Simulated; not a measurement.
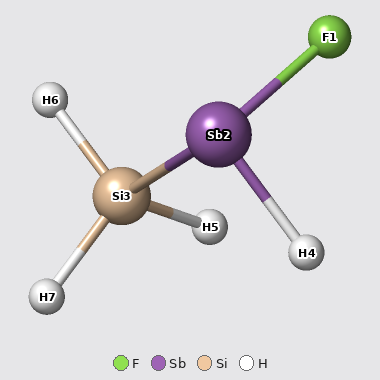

The system is FH4SbSi, SMILES [F][SbH][SiH3]; the picture shows the reference structure. First axis: umbrella angle at Sb2 (between each of its bonds and their common axis; 90 is planar). Second axis: change of the bonds Sb2–F1, Sb2–Si3, Sb2–H4, all alike. Nothing is relaxed (all other coordinates rigid). Grid: 15 × 15 points. Points are written as (first, second). All energies are given in eV relative to the relaxed molecule at the same level. Energies and slopes of some neighbouring points disagree (a jump in structure or state, or too coarse a mesh). These are results of RHF/def2-TZVP, not measurements.

Its coordinates:

```json
{"atom": "F", "x (Å)": "-0.5949", "y (Å)": "-2.1361", "z (Å)": "1.0836"}
{"atom": "Sb", "x (Å)": "-1.4638", "y (Å)": "-0.8632", "z (Å)": "-0.0292"}
{"atom": "Si", "x (Å)": "0.4882", "y (Å)": "0.8647", "z (Å)": "0.0819"}
{"atom": "H", "x (Å)": "-0.8859", "y (Å)": "-1.5377", "z (Å)": "-1.4793"}
{"atom": "H", "x (Å)": "1.7857", "y (Å)": "0.2007", "z (Å)": "-0.1305"}
{"atom": "H", "x (Å)": "0.4720", "y (Å)": "1.5276", "z (Å)": "1.3992"}
{"atom": "H", "x (Å)": "0.2601", "y (Å)": "1.8761", "z (Å)": "-0.9714"}
```

Range: umbrella angle at Sb2 (between each of its bonds and their common axis; 90 is planar) from 45.5 to 134.5°; change of the bonds Sb2–F1, Sb2–Si3, Sb2–H4, all alike from −0.228 to 0.352 Å.

### What landscape does the calculation give?

The lowest grid point is at (121.8°, −0.021 Å), 0.013 eV from the relaxed molecule at the same level. Some other grid points that lie below all their computed neighbours, which need not make them true minima: (58.2°, 0.021 Å) (0.05 eV higher). The highest grid point, (90.0°, 0.352 Å), lies 5.02 eV above the lowest.

```
second ↓, first →  45.5  51.8  58.2  64.6  70.9  77.3  83.6  90.0  96.4  102.7  109.1  115.4  121.8  128.2  134.5
            0.352  2.31  2.02  1.98  2.18  2.61  3.26  4.10  5.03  4.03   3.21   2.56   2.15   1.95   2.00   2.28
            0.311  1.99  1.68  1.64  1.85  2.29  2.96  3.82  4.70  3.75   2.90   2.24   1.81   1.61   1.66   1.96
            0.269  1.69  1.36  1.30  1.52  1.97  2.66  3.54  4.33  3.47   2.60   1.92   1.48   1.27   1.33   1.65
            0.228  1.41  1.06  1.00  1.22  1.68  2.39  3.27  3.98  3.20   2.32   1.63   1.18   0.97   1.03   1.37
            0.186  1.17  0.79  0.72  0.94  1.41  2.13  3.01  3.64  2.94   2.07   1.36   0.89   0.68   0.76   1.12
            0.145  0.96  0.56  0.48  0.70  1.18  1.91  2.78  3.34  2.70   1.84   1.12   0.65   0.44   0.52   0.91
            0.104  0.81  0.38  0.29  0.50  0.99  1.72  2.57  3.07  2.50   1.65   0.93   0.45   0.24   0.34   0.76
            0.062  0.71  0.25  0.14  0.35  0.84  1.57  2.39  2.84  2.32   1.50   0.78   0.30   0.09   0.20   0.65
            0.021  0.69  0.19  0.06  0.27  0.76  1.48  2.27  2.67  2.20   1.40   0.69   0.21   0.01   0.14   0.62
           −0.021  0.75  0.21  0.07  0.27  0.75  1.46  2.21  2.57  2.14   1.38   0.68   0.20   0.01   0.16   0.68
           −0.062  0.92  0.33  0.17  0.35  0.83  1.52  2.23  2.56  2.17   1.44   0.75   0.29   0.11   0.28   0.84
           −0.104  1.21  0.58  0.39  0.56  1.02  1.69  2.36  2.65  2.30   1.61   0.94   0.49   0.32   0.52   1.12
           −0.145  1.65  0.97  0.74  0.90  1.34  1.98  2.61  2.88  2.55   1.90   1.26   0.82   0.68   0.90   1.55
           −0.186  2.27  1.53  1.27  1.40  1.82  2.43  3.02  3.26  2.96   2.35   1.73   1.32   1.19   1.45   2.15
           −0.228  3.11  2.31  2.01  2.11  2.51  3.09  3.63  3.85  3.57   3.00   2.42   2.03   1.93   2.22   2.99
```

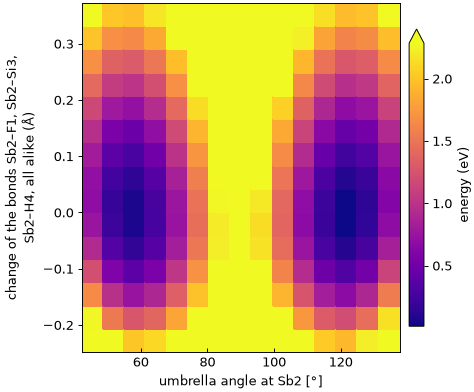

In the figure: one coloured cell a grid point, one colour for all values above the top of the scale.

The whole map (225 points run) took 14 min on 1 thread of Arm Neoverse V1 (shared host).
